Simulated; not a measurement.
# WS2/WS2 (multilayer of trigonal-prismatic sheets): band gap by G0W0 on PBE, part 2 of 2

Wanted: the gap of WS2/WS2 (multilayer of trigonal-prismatic sheets) with a many-body correction, and the time that it takes.

PBE, then G0W0 on it, plane waves, PAW. Known limits of the many-body steps: finite bands, screening cutoff and k mesh; no spin-orbit coupling in G0W0; screening cutoff under 40 eV in some runs.

So far. Step 2 (Relaxing the structure): The program's warnings for this run: band table not solved further. Step 3 (The PBE band structure): Over mesh and path the gap is 1.353 eV, from k = Γ to k = (0.167, 0.167, 0.000). The least direct gap found is 1.879 eV, at k = (0.333, 0.333, 0.000). On the 9×9×1 mesh alone the same run gives 1.450 eV, so that mesh misses an edge of PBE: 1.450 − 1.353 = +0.097 eV.

### Step 4. One-shot GW

G0W0 replaces the xc potential by a self-energy built once from the orbitals of the start. Levels are corrected in the window of bands that the input names, at points of the mesh.

This step: G0W0 on PBE, plane waves, PAW.

File input.yaml:

```yaml
crystal:
  lattice:
    - [3.1568945706, 0.0, 0.0]
    - [-1.5784472853, 2.7339508952, 0.0]
    - [0.0, 0.0, 41.7]
  atoms:
    - { symbol: W, position: [0.3333333333, 0.6666666667, 0.4270641574] }
    - { symbol: S, position: [0.6666666667, 0.3333333333, 0.4648241863] }
    - { symbol: S, position: [0.6666666667, 0.3333333333, 0.3892596599] }
    - { symbol: W, position: [0.6666666667, 0.3333333333, 0.5729358426] }
    - { symbol: S, position: [0.3333333333, 0.6666666667, 0.6107403401] }
    - { symbol: S, position: [0.3333333333, 0.6666666667, 0.5351758137] }
  periodic: [true, true, false]
kpoints:
  mp_grid: { grid: [9, 9, 1] }
hamiltonian:
  xc: pbe
scf:
  occupations: { method: fixed }
  convergence: { dr2_threshold: 1.0e-10 }
gw:
  n_empty_bands: 478
  ecut_chi: 70.0
  qp_bands: [v2, c2]
  qp_kpoints: band_edges
  screening: { model: contour_deformation }
```

The run is started by

```
$ dft run input.yaml --threads 3 --pin off --max-ram 92160MiB --backend cuda --events-out ev --progress --plain --runs-dir out --devices 1 --max-vram 13GiB
```

Numbers of over 12 decimals in the logs are rounded to 6 here.

What it wrote:

```text
GPUs: using 1 of 1 available (devices: 1).
[...]
GPU FFT provider: cuFFT
GPU libraries: cuBLAS 13.8.2, cuFFT 12.4.0, cuSOLVER 12.3.4
Crystal: 6 atoms, lattice volume = 359.904 Å³
Basis set: ecut = 420 eV, 6919 PW (Γ)
Bands: 32, of which v1, the nominal top of the filled ones, is band 26 counted from 1 (25 counted from 0)
Symmetry: 12 space group operations
[...]
k-points: 12 of 81
[...]
GPU buffer pool allocated for 165888 grid points (all kernels)
[...]
SCF iter   1: F=—  HF=-24382.775609 eV  |F-HF|=—  |Δ(HF+E_count)|=         —  Δρ=3.01e-3  dr2=4.14e-2  ethr=1.77e-3  ⟨swp⟩=7.3  Hψ=2330  notcnv=0  defer=39
[...]
SCF iter  10: F=-24382.787278 eV  HF=-24382.787278 eV  |F-HF|=2.91e-11  |Δ(HF+E_count)|=  2.00e-10  Δρ=7.52e-8  dr2=2.89e-11  ethr=1.00e-12  ⟨swp⟩=11.4  Hψ=2606  notcnv=0
SCF 1 converged in 10 iterations: F = -24382.787278 eV  dr2 = 2.89e-11
[...]
NSCF: frozen V_eff on 12 k-points, pencils in batches of 32, up to order 128
the band table was solved once the SCF had ended and its energy, with any forces and stress, was formed, with the checks that follow a solve (2271 applications of the Hamiltonian). They found nothing against the state; the energy, forces and stress were not computed again (output.eigenvalues in the input reference)
[...]
G₀W₀ screening: q 1/12
[... further progress lines ...]
[...]
SCF converged after 10 iterations
Free energy (F): -24382.787278 eV
[...]
Internal energy: -24382.787278 eV  (E = F + TS)
E sigma→0 (E₀):  -24382.787278 eV
Fermi energy:    -5.267313 eV
[...]
--- Band table (eV; the first three rows and the last of 12) ---
  k-point 0: bands = [... 22 lower, -7.2442, -7.2442, -6.0164, -5.2673, -2.7691, -2.7691, -2.7512, -2.7512, ... 2 higher]
  k-point 1: bands = [... 22 lower, -7.2042, -6.8468, -6.0623, -5.5708, -3.0848, -2.9699, -2.8926, -2.8685, ... 2 higher]
  k-point 2: bands = [... 22 lower, -7.4624, -7.0664, -6.4544, -6.3828, -3.5744, -3.1540, -3.1478, -3.0085, ... 2 higher]
  k-point 11: bands = [... 22 lower, -8.0860, -8.0860, -5.7601, -5.6401, -3.7611, -3.7611, -2.7675, -2.0926, ... 2 higher]
--- G₀W₀: contour deformation, 7 samples at zero and on the imaginary axis and 2 off it, 81 q-points, 478 empty bands' worth ---
  eigenvalues of the whole cell's RPA ε∞ on this k-mesh (on a slab, of 1 + 4πα/V) = 1.2414, 4.7505, 4.7505; static W/v taken at q = 0 is 0.384832
  gw.qp_kpoints: band_edges: 9 of 12 stored k-points solved, in 1 pass; an edge of the gap read off the rows below is read off those points alone
    valence top: of the k-points left out ik 8 came nearest to being solved in a further pass, in band 26 (counted from 1, as in the quasiparticle table): it holds the edge there only if its correction is more favourable than any solved in that band by at least 0.944 eV; those differ by 0.084 eV
    conduction bottom: of the k-points left out ik 3 came nearest to being solved in a further pass, in band 27 (counted from 1, as in the quasiparticle table): it holds the edge there only if its correction is more favourable than any solved in that band by at least 0.541 eV; those differ by 0.165 eV
    ik  band        ε_KS         Σx   Σc(E_QP)       V_xc       Z   E_QP_lin       E_QP  E_QP is
     0    25     -6.0164   -18.2356     1.0433   -17.0178  0.7450    -6.1914    -6.1909  root
     0    26     -5.2673   -19.1155     0.7732   -18.2685  0.7503    -5.3412    -5.3411  root
     0    27     -2.7691   -13.8087    -3.9029   -18.3831  0.7476    -2.0871    -2.0975  root
     0    28     -2.7691   -13.8087    -3.9029   -18.3831  0.7476    -2.0871    -2.0975  root
     1    25     -6.0623   -18.5661     1.0886   -17.3181  0.7443    -6.2222    -6.2217  root
     1    26     -5.5708   -19.1627     0.9220   -18.1548  0.7486    -5.6567    -5.6566  root
     1    27     -3.0848   -13.4371    -3.6868   -17.7056  0.7443    -2.4953    -2.5031  root
     1    28     -2.9699   -13.4698    -3.7599   -17.8395  0.7441    -2.3513    -2.3602  root
     2    25     -6.4544   -18.9800     1.2745   -17.5607  0.7404    -6.5996    -6.5992  root
     2    26     -6.3828   -19.0584     1.2510   -17.6731  0.7419    -6.5173    -6.5170  root
     2    27     -3.5744   -13.0991    -3.6110   -17.2338  0.7531    -3.0452    -3.0507  root
     2    28     -3.1540   -13.3824    -3.7470   -17.6972  0.7469    -2.5789    -2.5863  root
     5    25     -6.2694   -19.0612     1.2077   -17.7127  0.7417    -6.4107    -6.4103  root
     5    26     -6.1229   -19.1939     1.1479   -17.9346  0.7442    -6.2345    -6.2342  root
     5    27     -3.6049   -13.1622    -3.5090   -17.2033  0.7528    -3.0673    -3.0728  root
     5    28     -3.2486   -13.4788    -3.6744   -17.7395  0.7475    -2.6547    -2.6623  root
     6    25     -6.6458   -19.3845     1.4175   -17.8303  0.7386    -6.7830    -6.7826  root
     6    26     -6.6020   -19.4322     1.3876   -17.9114  0.7388    -6.7355    -6.7352  root
     6    27     -3.8172   -13.2977    -3.5187   -17.3337  0.7556    -3.2951    -3.3000  root
     6    28     -3.3884   -13.7772    -3.7207   -18.0770  0.7488    -2.8022    -2.8094  root
     7    25     -6.5377   -18.8850     1.4556   -17.2535  0.7440    -6.7143    -6.7137  root
     7    26     -6.4618   -19.0786     1.3904   -17.5305  0.7441    -6.6200    -6.6195  root
     7    27     -3.3406   -14.1860    -3.8357   -18.5791  0.7488    -2.7765    -2.7832  root
     7    28     -2.9916   -14.7977    -3.9665   -19.3647  0.7414    -2.3821    -2.3911  root
     9    25     -6.4745   -19.2640     1.2657   -17.8717  0.7413    -6.6014    -6.6011  root
     9    26     -6.4529   -19.3103     1.2795   -17.9080  0.7417    -6.5761    -6.5758  root
     9    27     -3.6615   -13.4852    -3.5476   -17.5391  0.7556    -3.1503    -3.1552  root
     9    28     -3.1517   -13.8228    -3.7089   -18.0868  0.7478    -2.5895    -2.5965  root
    10    25     -6.1372   -18.6519     0.9274   -17.5940  0.7478    -6.2680    -6.2678  root
    10    26     -6.0217   -18.9165     0.8834   -17.9267  0.7482    -6.1283    -6.1280  root
    10    27     -3.3315   -15.5590    -3.7097   -19.8498  0.7451    -2.7433    -2.7505  root
    10    28     -3.2193   -15.8376    -3.7616   -20.1992  0.7431    -2.6113    -2.6193  root
    11    25     -5.7601   -18.6546     0.5991   -17.9522  0.7509    -5.8635    -5.8633  root
    11    26     -5.6401   -18.9259     0.5540   -18.2969  0.7509    -5.7151    -5.7150  root
    11    27     -3.7611   -15.8558    -3.4822   -19.9273  0.7511    -3.1655    -3.1718  root
    11    28     -3.7611   -15.8558    -3.4822   -19.9273  0.7511    -3.1655    -3.1718  root
```

Run time: 60 s. Hardware: 1 × NVIDIA H100 80GB HBM3 (shared by 6 runs) with 3 threads of AMD EPYC 7R13 (Zen 3), shared host; peak memory 2.4 GiB.

Numbers from this step:

```yaml
bands_summed: 504
plane_waves_in_the_screening_matrix: 477
q_points_in_the_mesh: 81
g0w0_gap_over_the_corrected_points: 2.041 eV
k_of_the_valence_top: 0, 0, 0
k_of_the_conduction_bottom: 0.1111, 0.2222, 0
starting_gap_on_the_mesh: 1.450 eV
z_at_the_valence_top: 0.7503
z_at_the_conduction_bottom: 0.7556
least_direct_g0w0_gap_over_the_corrected_points: 2.543 eV
```

Over 9 of 12 irreducible mesh points the G0W0 gap is 2.041 eV, from k = Γ to k = (0.111, 0.222, 0.000). The PBE gap of this run on the mesh is 1.450 eV. The two states that bound the G0W0 gap lie that far apart at the start, so the correction of the gap is 2.041 − 1.450 = +0.591 eV.

Labels follow the order of the start: v1 is the top filled band, c1 the lowest empty one; levels that stay degenerate share a row, the window can cut a multiplet, doubted levels are not marked in this list, bands outside the window were not corrected, and the list may be a part of the corrected levels. Levels before and after the correction, in eV, zero at the valence-band top of each column:

|  | conduction bottom | valence top |
| --- | --- | --- |
| Kohn-Sham | 1.45 | 0.00 |
| G0W0 | 2.04 | 0.00 |

|  | level | occupation | energy (eV) |
| --- | --- | --- | --- |
| Kohn-Sham | Γ v2 | 2 | -0.749 |
| Kohn-Sham | Γ v1 | 2 | 0.000 |
| Kohn-Sham | Γ c1-c2 | 0 | 2.498 |
| Kohn-Sham | (0.111 0.222 0) v2 | 2 | -1.379 |
| Kohn-Sham | (0.111 0.222 0) v1 | 2 | -1.335 |
| Kohn-Sham | (0.111 0.222 0) c1 | 0 | 1.450 |
| Kohn-Sham | (0.111 0.222 0) c2 | 0 | 1.879 |
| G0W0 | Γ v2 | 2 | -0.850 |
| G0W0 | Γ v1 | 2 | 0.000 |
| G0W0 | Γ c1-c2 | 0 | 3.244 |
| G0W0 | (0.111 0.222 0) v2 | 2 | -1.441 |
| G0W0 | (0.111 0.222 0) v1 | 2 | -1.394 |
| G0W0 | (0.111 0.222 0) c1 | 0 | 2.041 |
| G0W0 | (0.111 0.222 0) c2 | 0 | 2.532 |

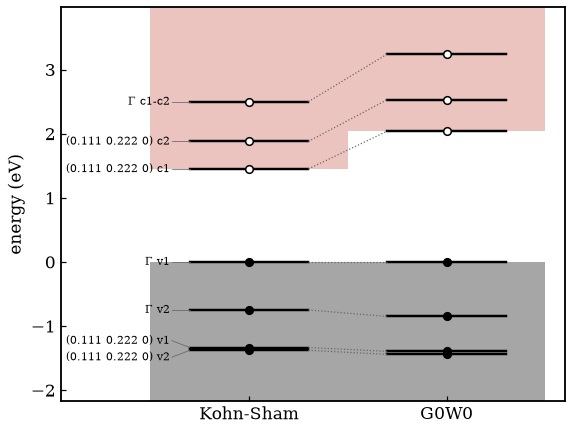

Levels before and after the correction. Shaded: valence and conduction bands. Filled marks are occupied levels, open marks empty ones.

The parts of the quasiparticle energy for the two states that bound the G0W0 gap, in eV on the run's own scale (QP = start + Σx + Σc − Vxc, with Σc at the quasiparticle energy):

| edge | k | band | start | Σx | Σc | Vxc | Z | QP |
| --- | --- | --- | --- | --- | --- | --- | --- | --- |
| valence top | Γ | 26 | −5.267 | −19.116 | 0.773 | −18.268 | 0.750 | −5.341 |
| conduction bottom | (0.111, 0.222, 0.000) | 27 | −3.817 | −13.298 | −3.519 | −17.334 | 0.756 | −3.300 |

### Step 5. Spin-orbit coupling in PBE

This run has two-component orbitals with spin-orbit coupling.

This step: DFT, PBE with spin-orbit coupling, plane waves, PAW.

input.yaml, the sections that differ from step 4:

```yaml
kpoints:
  mp_grid: { grid: [9, 9, 1] }
  band_path:
    path:
      - [0.0, 0.0, 0.0]
      - [0.5, 0.0, 0.0]
      - [0.3333333333, 0.3333333333, 0.0]
      - [0.1666666667, 0.1666666667, 0.0]
    npoints: 1
scf:
  occupations: { method: fixed }
  n_extra_bands: 12
magnetization:
  noncollinear: true
  spin_orbit: true
output:
  eigenvalues: true
  forces: true
  stress: true
# crystal, hamiltonian: as in step 4
# gw: removed
```

What it wrote:

```text
[...]
GPUs: using 1 of 1 available (devices: 1).
[...]
non-collinear run that drives no moment, with spin-orbit: no starting moment large enough to seed its density (crystal.atoms[].spin), no starting occupations that ask for one, no magnetisation constraint and no magnetic field, so the semilocal B_xc is pinned to zero
[...]
GPU FFT provider: cuFFT
GPU libraries: cuBLAS 13.8.2, cuFFT 12.4.0, cuSOLVER 12.3.4
Crystal: 6 atoms, lattice volume = 359.904 Å³
Basis set: ecut = 420 eV, 6919 PW (Γ), exchange–correlation on 48×48×576 points (8 copies of the dense FFT grid, shifted against one another)
Bands: 64, of which v1, the nominal top of the filled ones, is band 52 counted from 1 (51 counted from 0)
Symmetry: 12 space group operations + 12 with time reversal
[...]
k-points: 12 of 81
Projection manifold: j_resolved (fully-relativistic pseudo-atomic orbitals)
[...]
GPU buffer pool allocated for 165888 grid points (all kernels)
[...]
SCF iter   1: F=—  HF=-24432.767266 eV  |F-HF|=—  |Δ(HF+E_count)|=         —  Δρ=2.53e-2  dr2=2.53e0  dr2_m=0.00e0 (ungated)  ethr=3.10e-3  |M|=0.00e0 ∫|m|=0.00e0 μB  |m|>n=0.0e0 m-floor=0.0e0 τ_xc=0.0e0  β_m=0.30  ⟨swp⟩=7.0  Hψ=2314  notcnv=0  defer=80
[...]
spin=Noncollinear: Resta preconditioning applied to the charge; magnetization (m_x, m_y, m_z) channels mix plain (no charge-response kernel on spin).
[...]
Absolute magnetization: 0.0000 μB (∫|m|)
  site 0: m = (+0.0000, +0.0000, +0.0000) μB, |m| = 0.0000 μB  (R = 0.99 Å)
  site 1: m = (+0.0000, +0.0000, +0.0000) μB, |m| = 0.0000 μB  (R = 0.99 Å)
  site 2: m = (+0.0000, +0.0000, +0.0000) μB, |m| = 0.0000 μB  (R = 0.99 Å)
  site 3: m = (+0.0000, +0.0000, +0.0000) μB, |m| = 0.0000 μB  (R = 0.99 Å)
  site 4: m = (+0.0000, +0.0000, +0.0000) μB, |m| = 0.0000 μB  (R = 0.99 Å)
  site 5: m = (+0.0000, +0.0000, +0.0000) μB, |m| = 0.0000 μB  (R = 0.99 Å)
Free energy (F): -24431.999653 eV
[...]
Internal energy: -24431.999653 eV  (E = F + TS)
E sigma→0 (E₀):  -24431.999653 eV
Fermi energy:    -5.247236 eV
[...]
--- Forces (eV/Å), atoms counted from 1 ---
  atom   1  W      0.00000000     0.00000000    -0.08605431
  atom   2  S      0.00000000    -0.00000000    -0.02448442
  atom   3  S      0.00000000    -0.00000000    -0.11174495
  atom   4  W      0.00000000    -0.00000000     0.08605431
  atom   5  S      0.00000000     0.00000000     0.11174495
  atom   6  S      0.00000000     0.00000000     0.02448442
  max |Σ_I F_I| component: 2.78e-17 eV/Å
--- 2D stress c σ (N/m, compression-positive) ---
        4.185335       0.000000       0.000000
        0.000000       4.185335       0.000000
        0.000000       0.000000       0.000000
  P = ½ c Tr σ = 4.1853 N/m
--- Band table (eV; the first three rows and the last of 12) ---
  k-point 0: bands = [... 48 lower, -5.9816, -5.9816, -5.2472, -5.2472, -2.8461, -2.8461, -2.8409, -2.8409, ... 8 higher]
  k-point 1: bands = [... 48 lower, -6.0363, -6.0363, -5.5536, -5.5536, -3.1560, -3.1560, -3.0673, -3.0673, ... 8 higher]
  k-point 2: bands = [... 48 lower, -6.4328, -6.4328, -6.3618, -6.3618, -3.6166, -3.6166, -3.2667, -3.2667, ... 8 higher]
  k-point 11: bands = [... 48 lower, -5.9099, -5.9099, -5.4747, -5.4747, -3.8061, -3.8061, -3.7669, -3.7669, ... 8 higher]
[key lines of the parts left out:]
SCF converged after 9 iterations
Magnetization: |M| = 0.0000 μB,  M = (+0.0000, +0.0000, +0.0000) μB
```

The job ended after 16 s (1 × NVIDIA H100 80GB HBM3 (shared by 6 runs) with 3 threads; peak memory 1.1 GiB; 15 s of CPU time).

This step gave:

- gap: 1.290 eV
- valence top at: Γ
- conduction bottom at: k = (0.167, 0.167, 0.000)
- least direct gap: 1.669 eV
- cell height: 41.7 Å
- thickness between outer atoms: 9.236 Å
- ionisation potential (top face): 5.247 eV
- electron affinity (top face): 3.957 eV

Over mesh and listed points the gap is 1.290 eV, from k = Γ to k = (0.167, 0.167, 0.000). The least direct gap found is 1.669 eV, at k = (0.333, 0.333, 0.000). On the 9×9×1 mesh alone the same run gives 1.385 eV, so that mesh misses an edge of PBE+SOC: 1.385 − 1.290 = +0.095 eV. PBE+SOC against PBE: 1.290 − 1.353 = −0.063 eV, with the same mesh, set of files (read in its fully relativistic form for the spin-orbit run) and cutoff, and both edges at the same k points. The spin-orbit run sees mesh and listed points alone, so its gap is an upper bound: the coupling can move an edge off these points, and the change over the zone, its sign included where it is small, is not known.

### Step 6. Side by side

Each gap is the least one over the points named; times are wall times on shared hosts, not benchmarks. A G0W0 time includes the run's own self-consistent start. Runs with listed points see these and the mesh alone, so an edge that moves elsewhere is missed. Rows marked * are further runs, not shown as steps, whose inputs differ from the G0W0 step on the same start in the columns given; solver thresholds can differ too.

| level | mesh | files, cutoff | bands summed, screening | points | gap (eV) | valence top | conduction bottom | least direct gap (eV) | time |
| --- | --- | --- | --- | --- | --- | --- | --- | --- | --- |
| PBE | 9×9×1 | soft_2 PAW, 420 eV | - | mesh and path | 1.353 | Γ | (0.167, 0.167, 0.000) | 1.879 | 9.2 s |
| PBE+SOC | 9×9×1 | soft_2 PAW, 420 eV | - | mesh and listed points | 1.290 | Γ | (0.167, 0.167, 0.000) | 1.669 | 16 s |
| G0W0@PBE* | 9×9×1 | soft_2 PAW, 420 eV | 217, 38 eV | 9 of 12 irreducible mesh points | 2.001 | Γ | (0.111, 0.222, 0.000) | 2.569 | 53 s |
| G0W0@PBE | 9×9×1 | soft_2 PAW, 420 eV | 504, 70 eV | 9 of 12 irreducible mesh points | 2.041 | Γ | (0.111, 0.222, 0.000) | 2.543 | 60 s |

### Step 7. Summary of results

- PBE gap over mesh and path: 1.353 eV, from k = Γ to k = (0.167, 0.167, 0.000)
- G0W0@PBE gap over 9 of 12 irreducible mesh points: 2.041 eV, from k = Γ to k = (0.111, 0.222, 0.000)
- PBE+SOC gap over mesh and listed points: 1.290 eV
- GW settings: 9×9×1 mesh, 478 empty bands, screening to 70 eV
- known limits: finite bands, screening cutoff and k mesh; no spin-orbit coupling in G0W0; screening cutoff under 40 eV in some runs

**Reading.** Over 9 of 12 irreducible mesh points the G0W0 gap is 2.041 eV, from k = Γ to k = (0.111, 0.222, 0.000). The PBE gap of this run on the mesh is 1.450 eV. The two states that bound the G0W0 gap lie that far apart at the start, so the correction of the gap is 2.041 − 1.450 = +0.591 eV. The valence state moves by −5.341 − (−5.267) = −0.074 eV and the conduction state by −3.300 − (−3.817) = +0.517 eV, on the run's own scale; with 217 bands the edge states move by +0.265 and +0.815 eV, so the split between the edges depends on the bands and cutoff. Over mesh and path, PBE puts the conduction bottom at k = (0.167, 0.167, 0.000), where no G0W0 correction was computed. The G0W0 gap over the whole zone is therefore not known from this run; at its settings it can only be equal to or under the 2.041 eV found, and no correction is carried over from another point. For the start itself the gap is 1.353 eV over mesh and path and 1.450 eV on the mesh of the G0W0 run. From 217 bands and 38 eV to 504 bands and 70 eV the gap moves by 2.041 − 2.001 = +0.040 eV; bands and screening cutoff rise together, so their parts are not told apart. Two runs can't test a law of convergence, so the limit is not known. PBE+SOC against PBE: 1.290 − 1.353 = −0.063 eV, with the same mesh, set of files (read in its fully relativistic form for the spin-orbit run) and cutoff, and both edges at the same k points. The spin-orbit run sees mesh and listed points alone, so its gap is an upper bound: the coupling can move an edge off these points, and the change over the zone, its sign included where it is small, is not known. What spin-orbit coupling does to the G0W0 levels was not computed, so no sum with the G0W0 gap is formed. The G0W0 runs are scalar-relativistic. No pair of G0W0 runs that differ in the mesh alone is shown (9×9×1 is a supercell whose nearest images lie 28 Å apart), so the error from the mesh is not known here. G0W0 is shown with one set of atomic data (soft_2 PAW), so the error from the files is not known here. A screening cutoff under 40 eV is crude: G0W0@PBE with 217 bands at 38 eV.

[Paths, hosts, dates, memory and timing lines, banners, echoed tables and standing remarks are left out of the program output.]

[Logs are printed without paths, hosts, clocks, repeated set-up lines and the standing remarks that a program may print on its own settings, such as how far it seeks lower states.]

[Runs of the session that timed out or met a known fault of the program may be left out.]

[Cells called generated may have been cut or substituted from an entry of the Crystallography Open Database or the Materials Project.]

[Hosts, paths, dates, database ids (printed as entryN), source tags and the programs' standing remarks are cut or masked in the printed files.]
